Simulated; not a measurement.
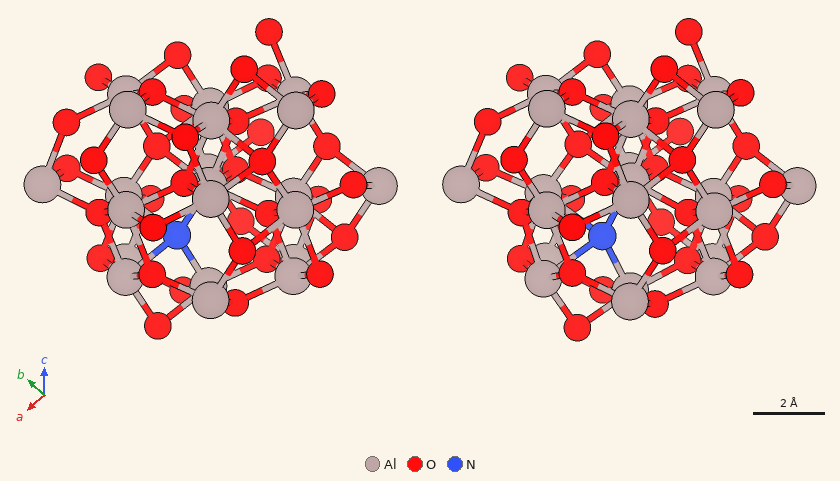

Two geometries of a defect cell of composition Al48O71N (cell charge +1), drawn at one scale. One is the start of a relaxation, the other its converged end. Style: ball-and-stick. Shown: the atoms within 5.0 Å of the atom that moves most (axes of the cell of the calculation (origin shifted)), from a free direction.

These are results of DFT, PBEsol, PAW, plane waves, not measurements. (plane-wave cutoff 420 eV; k-point mesh 1 × 1 × 1; mesh shifted by (0.25, 0.25, 0.25); collinear spin; atoms relaxed in a fixed cell; force threshold 0.03 eV/Å; at most 80 steps)

Q: Which of the two is the end point?

A: The right one is the relaxed one. Over 6 geometry steps the energy falls by 1.887 eV per cell of the calculation. Largest force component: 1.8 eV/Å at the start, 0.025 eV/Å at the end. The largest moves, 0.16 Å, are those of Al and N atoms. By element the largest moves are Al 0.16 Å, N 0.16 Å, O 0.08 Å. The cell doesn't change. Some distances before and after: Al–N 1.996 → 2.176 Å, Al–O 2.020 → 1.882 Å, Al–N 1.817 → 1.921 Å, Al–O 1.823 → 1.915 Å. Bond angles that change, for instance: Al–N–Al 121.1° → 130.3°, O–Al–N 101.7° → 92.7°, O–Al–N 91.3° → 85.4°. Cost: 9.5 s on 1 × NVIDIA GB200 with 8 threads of Arm Neoverse-V2, peak memory 2 GiB.

Limits of the set-up: the cell is charged, on a uniform background, and energies carry no finite-size correction.
